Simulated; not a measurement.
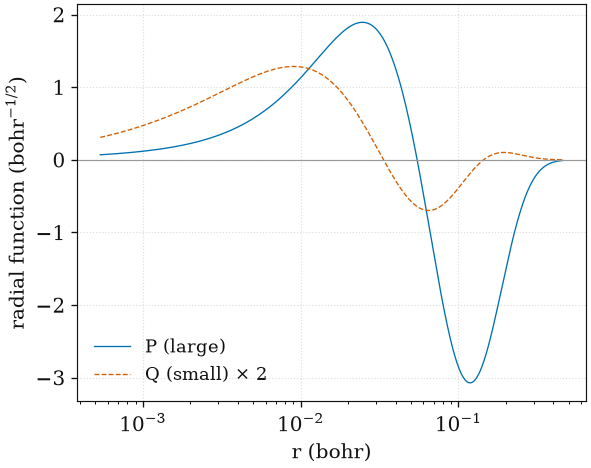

Np with charge +79.5; electrons: [Ne] 3s2 3p1.5 (3p1/2: 1.5). All numbers are computed, not measured: Dirac Kohn-Sham, PBE, spin-unpolarised, spherical densities, point nucleus (the in-house radial solver).

The plot shows the large and small radial components of the 3p1/2 spinor.

What does the plot show?

Answer. The spinor has κ = 1: the large component has l = 1 and 1 radial node (r = 0.0548 bohr), the small one has l = 0. The small component carries 1.2 % of the norm; ⟨r⟩ = 0.125 bohr and the eigenvalue is −11.78 keV.

Timing: the run behind this took 0.09 s on one thread (processor not recorded).
